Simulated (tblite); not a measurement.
**Geometry relaxation of C$_{5}$H$_{7}$BCl$_{2}$O (part 1 of 4)**

C$_{5}$H$_{7}$BCl$_{2}$O, computed with GFN2-xTB geometry optimisation, gas phase (tblite 0.8.0).

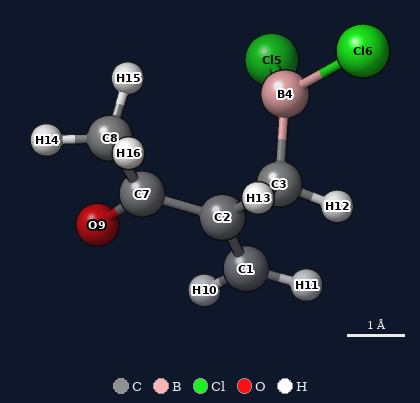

The structure as given in the input (ball-and-stick view, seen at a tilt; atoms are numbered from 1 in the order of the input). Bond lengths as drawn: B–C 1.59 Å, B–Cl 1.85 to 1.88 Å, C–C 1.34 to 1.49 Å, C–H 1.06 to 1.12 Å and C–O 1.28 Å.

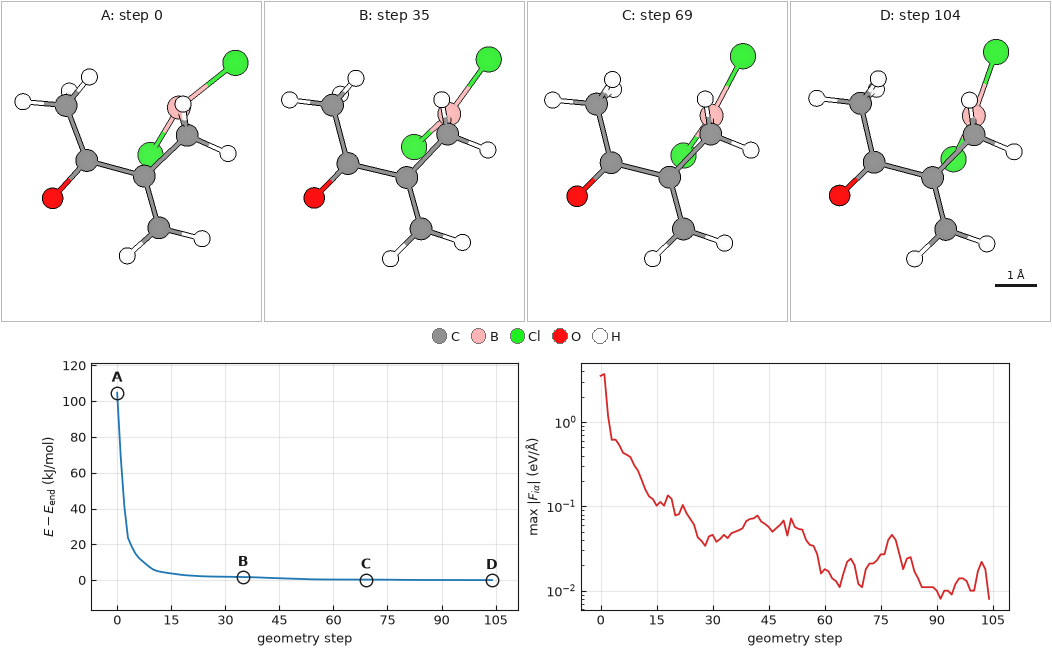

Frames of the relaxation (ball-and-stick view, seen at a tilt) above the curves, on which the letters mark them (steps are counted from 0).

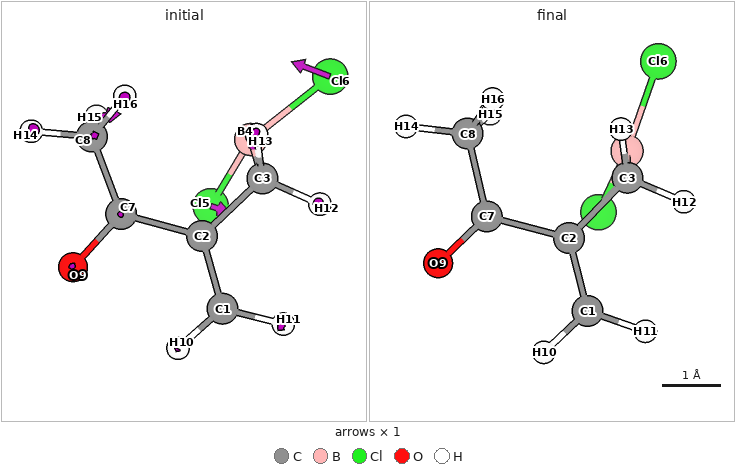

Before (left) and after (right) the relaxation, at one scale (ball-and-stick view, seen at a tilt). The pink arrows give the displacements, at true length. The energy falls by 104.7 kJ/mol in 104 geometry steps. The largest force component goes from 3.5 to 0.008 eV/Å. The largest move after the best rigid fit is that of Cl6, 0.75 Å. By element the largest moves are Cl 0.75 Å, H 0.48 Å, B 0.29 Å, C 0.16 Å, O 0.11 Å. Among the contacts that change: B4–Cl5 1.881 → 1.717 Å, B4–Cl6 1.848 → 1.720 Å, C7–O9 1.280 → 1.209 Å, C7–C8 1.467 → 1.508 Å. Among the angles that change: C2–C7–C8 125.1° → 116.8°, C3–B4–Cl5 113.4° → 120.7°, H10–C1–H11 124.0° → 117.3°. (Atoms are counted from 1 in the order of the input.)

The input and output of the run follow.

### Input file
```
{"job": {"kind": "relax", "xc": "GFN2-xTB", "basis": "xTB"}, "charge": 0, "multiplicity": 1}
C      0.195900    -1.821200    -1.152600
C      0.166700    -0.608500    -0.580200
C     -1.076000     0.206200    -0.688400
B     -1.689100     0.538400     0.741900
Cl    -1.459900    -0.847500     1.992300
Cl    -3.341600     1.363600     0.670700
C      1.336200    -0.107900     0.154500
C      1.415900     1.193400     0.827300
O      2.355700    -0.880500     0.207800
H      1.089500    -2.379400    -1.043500
H     -0.692300    -2.180400    -1.693600
H     -1.870300    -0.318000    -1.246800
H     -0.769000     1.149500    -1.176700
H      2.463100     1.448600     1.104400
H      0.790500     1.273300     1.747400
H      1.076800     1.979200     0.124100
```

The first line tells a small driver script what to run in tblite; the rest is the geometry in Å.

Run as:
```bash
OMP_NUM_THREADS=1 python <driver script> task.json out
```

### Log
```
step      E/eV     max force
  0    -779.85023    4.964
  1    -780.22463    4.579
  2    -780.50961    1.673
  3    -780.69114    0.858
  4    -780.73956    0.696
  5    -780.77980    0.559
  6    -780.80684    0.459
  7    -780.82542    0.439
  8    -780.84317    0.427
  9    -780.86024    0.345
 10    -780.87451    0.315
 11    -780.88251    0.230
 12    -780.88714    0.179
 13    -780.89077    0.135
 14    -780.89419    0.159
 15    -780.89716    0.145
 16    -780.89990    0.153
 17    -780.90274    0.128
 18    -780.90552    0.141
 19    -780.90762    0.133
 20    -780.90907    0.087
 21    -780.91028    0.083
 22    -780.91157    0.111
 23    -780.91279    0.092
 24    -780.91372    0.086
 25    -780.91439    0.080
 26    -780.91492    0.054
 27    -780.91531    0.045
 28    -780.91562    0.042
 29    -780.91590    0.045
 30    -780.91620    0.049
 31    -780.91650    0.048
 32    -780.91680    0.048
 33    -780.91713    0.049
 34    -780.91754    0.060
 35    -780.91801    0.057
 36    -780.91845    0.063
 37    -780.91887    0.069
 38    -780.91939    0.067
 39    -780.92009    0.086
 40    -780.92098    0.091
 41    -780.92192    0.091
 42    -780.92276    0.100
 43    -780.92351    0.084
 44    -780.92423    0.064
 45    -780.92491    0.061
 46    -780.92557    0.067
 47    -780.92628    0.089
 48    -780.92701    0.089
 49    -780.92773    0.091
 50    -780.92837    0.062
 51    -780.92901    0.089
 52    -780.92967    0.061
 53    -780.93062    0.056
 54    -780.93113    0.055
 55    -780.93154    0.043
 56    -780.93176    0.036
 57    -780.93199    0.043
 58    -780.93217    0.038
 59    -780.93235    0.022
 60    -780.93241    0.021
 61    -780.93252    0.018
 62    -780.93256    0.020
 63    -780.93261    0.018
 64    -780.93265    0.014
 65    -780.93270    0.018
 66    -780.93275    0.024
 67    -780.93279    0.026
 68    -780.93284    0.021
 69    -780.93288    0.013
 70    -780.93292    0.013
 71    -780.93296    0.018
 72    -780.93301    0.022
 73    -780.93309    0.021
 74    -780.93319    0.023
 75    -780.93331    0.027
 76    -780.93348    0.037
 77    -780.93372    0.047
 78    -780.93399    0.047
 79    -780.93425    0.041
 80    -780.93443    0.033
 81    -780.93457    0.026
 82    -780.93472    0.026
 83    -780.93485    0.026
 84    -780.93492    0.018
 85    -780.93496    0.018
 86    -780.93500    0.014
 87    -780.93506    0.013
 88    -780.93511    0.015
 89    -780.93516    0.015
 90    -780.93520    0.011
 91    -780.93522    0.011
 92    -780.93524    0.012
 93    -780.93526    0.012
 94    -780.93528    0.012
 95    -780.93532    0.015
 96    -780.93537    0.020
 97    -780.93542    0.023
 98    -780.93547    0.017
 99    -780.93552    0.014
100    -780.93555    0.013
101    -780.93560    0.024
102    -780.93565    0.029
103    -780.93569    0.022
104    -780.93571    0.009
```

### Trajectory as extended XYZ (Å, eV, eV/Å), 50 of the 105 frames kept, from step=0 to step=104
```
16
Properties=species:S:1:pos:R:3:forces:R:3 step=0 energy=-779.85023
C     0.1959   -1.8212   -1.1526   -0.7120   0.6570   0.0340
C     0.1667   -0.6085   -0.5802   -0.4250  -0.5630  -0.4690
C    -1.0760    0.2062   -0.6884    0.4880   1.4240   0.7410
B    -1.6891    0.5384    0.7419   -2.3040  -1.7930   0.3110
Cl   -1.4599   -0.8475    1.9923   -0.1890   1.7890  -0.8840
Cl   -3.3416    1.3636    0.6707    1.7300  -0.4670   0.5270
C     1.3362   -0.1079    0.1545    3.5380  -3.4790   0.1410
C     1.4159    1.1934    0.8273   -0.2000   1.7560   0.3180
O     2.3557   -0.8805    0.2078   -2.7230   2.2250  -0.1340
H     1.0895   -2.3794   -1.0435    0.3180  -0.6330  -0.1880
H    -0.6923   -2.1804   -1.6936    0.8400  -0.0110   0.3480
H    -1.8703   -0.3180   -1.2468    0.4980   0.3760   0.0040
H    -0.7690    1.1495   -1.1767   -0.5440  -0.3290  -0.2860
H     2.4631    1.4486    1.1044   -0.6710  -0.4620  -0.1360
H     0.7905    1.2733    1.7474    0.3390  -0.2480  -0.7110
H     1.0768    1.9792    0.1241    0.0160  -0.2420   0.3840
16
Properties=species:S:1:pos:R:3:forces:R:3 step=2 energy=-780.50961
C     0.1840   -1.8120   -1.1527    0.4630  -0.3220   0.0570
C     0.1565   -0.6157   -0.5882    0.1090   0.4370   0.3170
C    -1.0649    0.2394   -0.6672   -0.1100   0.0200   0.4020
B    -1.7531    0.4872    0.7488   -1.1860  -1.1710  -0.1430
Cl   -1.4658   -0.7964    1.9679   -0.1940   1.1120  -0.3680
Cl   -3.2934    1.3508    0.6867    0.8510  -0.1580   0.5060
C     1.3710   -0.1491    0.1582    0.0350   0.2050   0.1780
C     1.4112    1.2279    0.8315   -0.0080  -0.5770  -0.3440
O     2.3419   -0.8651    0.2076    0.2590  -0.1050   0.0710
H     1.0929   -2.3943   -1.0498   -0.3340  -0.1120  -0.2090
H    -0.6713   -2.1824   -1.6859    0.1260  -0.2520  -0.0760
H    -1.8537   -0.3051   -1.2452    0.6170   0.5170   0.1490
H    -0.7835    1.1443   -1.1861   -0.2720   0.3290  -0.3110
H     2.4464    1.4378    1.1017   -0.1050  -0.0910   0.0290
H     0.7984    1.2665    1.7295   -0.0570  -0.1170  -0.1190
H     1.0759    1.9753    0.1320   -0.1930   0.2850  -0.1380
16
Properties=species:S:1:pos:R:3:forces:R:3 step=4 energy=-780.73956
C     0.1937   -1.8083   -1.1457    0.0110  -0.2740  -0.1090
C     0.1608   -0.6106   -0.5802    0.1540   0.4020   0.3660
C    -1.0628    0.2562   -0.6430    0.2170  -0.1090  -0.1670
B    -1.8281    0.4129    0.7378    0.0850  -0.2580  -0.6200
Cl   -1.4765   -0.7288    1.9486   -0.0290  -0.0290   0.5680
Cl   -3.2425    1.3438    0.7187   -0.3970   0.4200   0.3870
C     1.3771   -0.1507    0.1652    0.4820  -0.3060  -0.0780
C     1.4081    1.2184    0.8168   -0.0370  -0.1570  -0.1720
O     2.3576   -0.8706    0.2119   -0.3480   0.3120   0.0760
H     1.0836   -2.4091   -1.0619   -0.0620  -0.0830  -0.0820
H    -0.6558   -2.1955   -1.6861    0.1400  -0.0940   0.0020
H    -1.8190   -0.2769   -1.2401    0.1910   0.1120  -0.2040
H    -0.8042    1.1565   -1.2011   -0.2260   0.1780   0.1540
H     2.4356    1.4291    1.1020    0.0340  -0.0180   0.0050
H     0.7982    1.2574    1.7161   -0.1180  -0.1250  -0.0770
H     1.0667    1.9852    0.1297   -0.0970   0.0280  -0.0500
16
Properties=species:S:1:pos:R:3:forces:R:3 step=6 energy=-780.80684
C     0.1979   -1.8044   -1.1404   -0.0020  -0.2450  -0.1020
C     0.1732   -0.6057   -0.5659   -0.0530   0.0060  -0.1280
C    -1.0503    0.2582   -0.6447    0.0900  -0.0160  -0.1920
B    -1.8534    0.3712    0.6999   -0.0650   0.1740   0.1190
Cl   -1.4829   -0.7044    1.9754   -0.0610  -0.0240   0.2980
Cl   -3.2459    1.3657    0.7545   -0.1220   0.1460   0.1910
C     1.3906   -0.1548    0.1631   -0.1130   0.1210  -0.0420
C     1.4055    1.2081    0.8026    0.0250   0.3150   0.1170
O     2.3615   -0.8683    0.2190    0.3490  -0.2150   0.0800
H     1.0784   -2.4211   -1.0712   -0.0030  -0.0060   0.0040
H    -0.6434   -2.2069   -1.6872    0.1150   0.0580   0.0710
H    -1.7944   -0.2610   -1.2531    0.0430  -0.1450  -0.4330
H    -0.8256    1.1725   -1.1964   -0.0630   0.1360   0.2390
H     2.4325    1.4249    1.1020   -0.0790  -0.0010  -0.0510
H     0.7911    1.2456    1.7051   -0.0490  -0.1530  -0.1880
H     1.0575    1.9893    0.1259   -0.0110  -0.1520   0.0170
16
Properties=species:S:1:pos:R:3:forces:R:3 step=8 energy=-780.84317
C     0.2021   -1.8099   -1.1393    0.0730  -0.0660  -0.0170
C     0.1807   -0.6080   -0.5680    0.0200   0.0230  -0.1700
C    -1.0432    0.2557   -0.6570   -0.2950  -0.0840   0.0430
B    -1.8704    0.3588    0.6863   -0.0560   0.1780   0.3840
Cl   -1.4915   -0.6907    2.0093   -0.1160   0.1640  -0.0940
Cl   -3.2554    1.3875    0.7878    0.1790  -0.0940   0.0450
C     1.4017   -0.1555    0.1600   -0.0280   0.0500   0.0000
C     1.4059    1.2144    0.7988    0.0150  -0.1190  -0.0440
O     2.3740   -0.8717    0.2279    0.0710  -0.0140   0.0360
H     1.0769   -2.4296   -1.0759    0.1100  -0.0460   0.0550
H    -0.6323   -2.2115   -1.6855   -0.0690   0.0070  -0.0210
H    -1.7753   -0.2602   -1.2891    0.1180  -0.0780  -0.3320
H    -0.8413    1.1925   -1.1777    0.0560   0.0790   0.2020
H     2.4281    1.4240    1.0996    0.0430   0.1050   0.0190
H     0.7819    1.2289    1.6889   -0.0960  -0.0940  -0.0280
H     1.0505    1.9844    0.1227   -0.0240  -0.0100  -0.0780
16
Properties=species:S:1:pos:R:3:forces:R:3 step=11 energy=-780.88251
C     0.2134   -1.8197   -1.1407    0.0200   0.0810  -0.0200
C     0.1888   -0.6073   -0.5857   -0.0410   0.0030   0.0600
C    -1.0614    0.2442   -0.6665   -0.0240  -0.0740   0.1100
B    -1.8884    0.3630    0.7040    0.1260  -0.0630  -0.0780
Cl   -1.5131   -0.6597    2.0412   -0.0150   0.0750  -0.0680
Cl   -3.2501    1.4055    0.8305    0.1100  -0.0020  -0.0420
C     1.4139   -0.1570    0.1528    0.0080  -0.0710  -0.0610
C     1.4065    1.2111    0.7899   -0.0390  -0.0950  -0.0650
O     2.3881   -0.8730    0.2405   -0.2060   0.0790  -0.0640
H     1.0881   -2.4438   -1.0745    0.0320   0.0440   0.0430
H    -0.6262   -2.2166   -1.6853   -0.0140  -0.0310   0.0000
H    -1.7406   -0.2655   -1.3660    0.0840   0.1220   0.0140
H    -0.8544    1.2174   -1.1281    0.0270  -0.1270   0.1830
H     2.4252    1.4355    1.0993   -0.0650   0.0810   0.0310
H     0.7616    1.1992    1.6660   -0.0120  -0.0150   0.0010
H     1.0409    1.9755    0.1112    0.0120  -0.0080  -0.0460
16
Properties=species:S:1:pos:R:3:forces:R:3 step=13 energy=-780.89077
C     0.2164   -1.8177   -1.1430   -0.0240  -0.0340  -0.0420
C     0.1865   -0.6070   -0.5859   -0.0420  -0.0700   0.0520
C    -1.0664    0.2379   -0.6603    0.1310  -0.0300  -0.0090
B    -1.8851    0.3603    0.7052    0.0300  -0.0480  -0.0910
Cl   -1.5178   -0.6488    2.0407    0.0520  -0.0590   0.0910
Cl   -3.2397    1.4072    0.8341    0.0200   0.0800  -0.0550
C     1.4114   -0.1582    0.1480   -0.0950   0.0500  -0.0140
C     1.4039    1.2060    0.7849   -0.0430   0.1050   0.0180
O     2.3825   -0.8724    0.2383    0.0220  -0.1040  -0.0650
H     1.0924   -2.4429   -1.0712   -0.0190   0.0920   0.0130
H    -0.6258   -2.2189   -1.6849    0.0520  -0.0090   0.0280
H    -1.7296   -0.2591   -1.3789   -0.0210   0.0690   0.0170
H    -0.8539    1.2135   -1.1073    0.0420  -0.0140   0.1230
H     2.4198    1.4429    1.1011   -0.1030   0.0110  -0.0050
H     0.7575    1.1930    1.6618   -0.0020  -0.0090  -0.0390
H     1.0402    1.9730    0.1062    0.0000  -0.0310  -0.0230
16
Properties=species:S:1:pos:R:3:forces:R:3 step=15 energy=-780.89716
C     0.2183   -1.8177   -1.1468   -0.0180  -0.0720   0.0100
C     0.1834   -0.6118   -0.5827    0.0050  -0.0540  -0.0010
C    -1.0637    0.2298   -0.6560    0.0350   0.0380  -0.0540
B    -1.8817    0.3536    0.7009   -0.0910  -0.0310   0.0780
Cl   -1.5189   -0.6420    2.0478    0.0590  -0.0770   0.0860
Cl   -3.2285    1.4151    0.8347    0.0380   0.0590  -0.0770
C     1.4072   -0.1584    0.1433   -0.0270   0.0170   0.0480
C     1.3986    1.2059    0.7802   -0.0320   0.0560   0.0110
O     2.3759   -0.8761    0.2321    0.0870  -0.0760  -0.0400
H     1.0956   -2.4367   -1.0677    0.0300   0.0350  -0.0150
H    -0.6226   -2.2228   -1.6835    0.0080  -0.0320  -0.0160
H    -1.7200   -0.2480   -1.3911   -0.0660   0.0220   0.0050
H    -0.8505    1.2114   -1.0794    0.0970   0.1020   0.0330
H     2.4088    1.4506    1.1026   -0.0320  -0.0150  -0.0100
H     0.7521    1.1863    1.6553   -0.0500   0.0160  -0.0200
H     1.0385    1.9698    0.0990   -0.0420   0.0150  -0.0380
```

Run time: the GFN2-xTB geometry optimisation behind this (16 atoms in its input) took 0.93 s (wall time) on one thread of Arm Neoverse V1, with a peak memory of 0.18 GiB. The host was shared with other jobs, which can slow a run.
